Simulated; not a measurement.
System: CsVGaCo₂H (interface cell), 6 atoms in the cell.

```
Co V Ga Cs H
1.0
     4.24873    0.11731   -0.04373
     2.02278   -3.71155   -0.14196
    -0.07753    0.24588    7.44878
Co V Ga Cs H
2 1 1 1 1
Direct
  0.39051 0.78799 0.15020
  0.04501 0.45098 0.34656
  0.69343 0.17916 0.23797
  0.02099 0.46769 0.05226
  0.52534 0.98086 0.54951
  0.16393 0.63502 0.79356
```

Method: DFT with PBE, PAW plane waves, Ueff = 5.25 eV on Co d; Ueff = 4.94 eV on V d, spin-polarised, 5×5×3 k mesh, Fermi-Dirac smearing of 0.1 eV.

What will the density of states look like?

It is a metal. The density of states at the Fermi level is about 1.5 per eV and cell (mean within 0.25 eV), or 0.25 per atom. By projected weight, the states within 0.3 eV of the Fermi level are Ga (30 %), Co (30 %) and V (20 %). At the Fermi level spin up gives about 0.9 and spin down about 0.62 states per eV, a polarisation (up − down)/(up + down) of about 0.2. The two spin channels differ: the cell has a net moment of 3.5 μB, with spin down in the majority. Local moments are larger (7.5 μB in all) and partly cancel.

This magnetic state lies 24 meV an atom above the lowest one found. The atoms aren't at rest in this cell (largest force 3.6 eV/Å), so the relaxed material can differ.

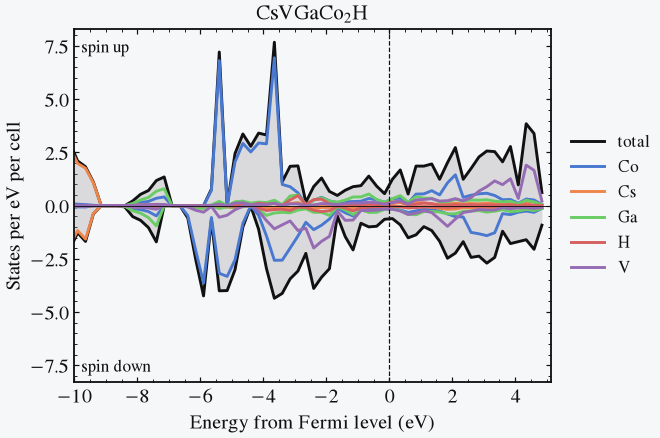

Density of states. Energies are counted from the Fermi level. The partial curves are projected on Löwdin-orthogonalised atomic shells. Spin-down states are drawn negative.

The run behind this (6 atoms in its input) needed 2.2 min of wall time on one thread (processor not recorded). The program was a development build.
